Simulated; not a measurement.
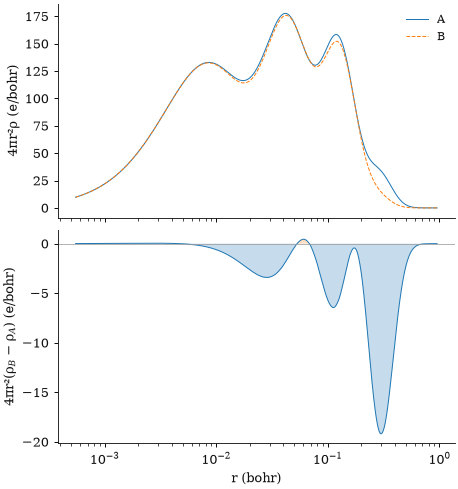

Two charge states of uranium were computed: U⁵⁸⁺ in [Ar] 3d10 4s2 4p4 (high spin); U⁶²⁺ in [Ar] 3d10 4s2. Theory: scalar-relativistic Kohn-Sham, PBE, spin-polarised, spherical densities, finite nucleus (computed with the in-house radial solver).

The plot shows both radial densities and the radial density of run B less that of run A; on the logarithmic r axis, areas aren't charges.

**Which run is A and which is B? Where does the charge move?**

A is U⁵⁸⁺ in [Ar] 3d10 4s2 4p4 (high spin); B is U⁶²⁺ in [Ar] 3d10 4s2. B holds hardly more charge than A anywhere and 4.0 electrons fewer where it is negative (most at r = 0.30 bohr), a net change of −4. The energy of B less that of A is 15.83 keV.

Cost: of two timed runs behind this, the shorter took 0.16 s of wall time and the longer 3.7 s, on one thread (processor not recorded).
